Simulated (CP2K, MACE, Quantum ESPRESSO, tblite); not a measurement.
# Predicting plane-wave site energies from CP2K double zeta, PBE+D3(BJ): a vacancy of C in graphene/h-BP/graphene sandwich (62 atoms)

The cell holds 62 atoms: 48 C, 7 B and 7 P. Its edges and angles: a = 8.507 Å, b = 8.507 Å, c = 20.910 Å, α = 90.0°, β = 90.0°, γ = 120.0°. 12 cells of graphene (a = 2.46 Å, strained -0.17 %) and 7 cells of h-BP (a = 3.21 Å, +0.17 %) on one hexagonal cell, twist 10.89 deg; facing planes 3.49, 3.42 Å apart; 14 Å of vacuum; displaced by a Gaussian of 0.01 Å. Then the atoms were relaxed with MACE MPA-0 medium in the fixed cell. Regions: layer 1, 24 atoms (24 C); layer 2, 14 atoms (7 B and 7 P); layer 3, 24 atoms (24 C). Vacuum lies along c.

Calculated with Quantum ESPRESSO 7.5: PBE+D3(BJ); plane waves, SSSP efficiency, 45/360 Ry; k-points Γ. The cheaper level is PBE+D3(BJ); DZVP-MOLOPT-SR, GTH-PBE potentials, 450 Ry; k-points Γ. Each row is one cell with a vacancy of C, relaxed with MACE MPA-0 medium; both levels solve the same cells, and energies are counted from site C48 at each level.

| energy from CP2K double zeta, PBE+D3(BJ) (eV) | energy from plane waves (eV) | site |
| --- | --- | --- |
| 0.000 | 0 | C48 |
| 0.010 | 0.009946 | C59 |
| 0.021 | 0.02139 | C57 |
| 0.025 | ? | ? |
| 0.032 | 0.03316 | C13 |

**Question.** Fit a straight line to the rows given and interpolate to the withheld row.

Worked fit:

Take u as the energy from CP2K double zeta, PBE+D3(BJ) and v as that from plane waves.

| u (eV) | v (eV) |
| --- | --- |
| 0 | 0 |
| 0.0101860 | 0.00994600 |
| 0.0214010 | 0.0213890 |
| 0.0317200 | 0.0331560 |

With n = 4: mean u = 0.0158268, mean v = 0.0161227, Σ(u − ū)² = 5.660e-4, Σ(u − ū)(v − v̄) = 5.901e-4. Slope b = 5.901e-4 / 5.660e-4 = 1.0426; intercept a = v̄ − b ū = -3.782e-4.

At the withheld site u = 0.02517, and v = a + b u.

Prediction at 0.025: 0.02587 eV. The run gave 0.02602 eV, so the fit is low by 1.5e-4 eV (0.57 % of the value).

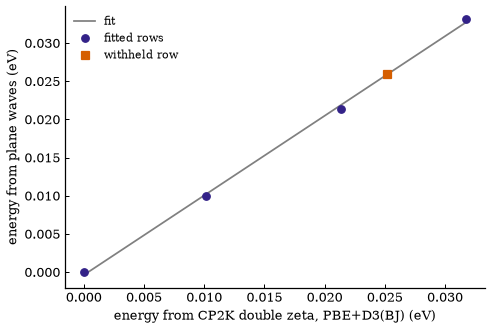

The fit, the rows that it rests on and the withheld row.

The slope of 1.0 says that CP2K double zeta, PBE+D3(BJ) spreads the sites about as widely as plane waves do. Taken as it stands, without the line, its value misses the withheld site by 8.4e-4 eV. Among the rows given, the largest miss of the fit is at 0.021, by 5.5e-4 eV (1.6 % of the range of the table).

Limits: Few sites, one cell. The geometries are those of MACE MPA-0 medium, not of DFT.

Measured cost of this study's runs, whether or not they are used above, on shared hosts:

| program | run | level | formula | atoms | k-mesh | basis | hardware | runs | wall time |
| --- | --- | --- | --- | --- | --- | --- | --- | --- | --- |
| Quantum ESPRESSO's pw.x | SCF | PBE+D3(BJ) | B7P7C48 | 62 | 1×1×1 | – | 2 MPI ranks of Arm Neoverse V1 | 1 | 3.3 min |
| Quantum ESPRESSO's pw.x | SCF | PBE+D3(BJ) | B7P7C47 | 61 | 1×1×1 | – | 2 MPI ranks of Arm Neoverse V1 | 5 | 4.4 to 5 min each |

[Hosts, paths, dates, database ids (printed as entryN), source tags and the programs' standing remarks are cut or masked in the printed files.]
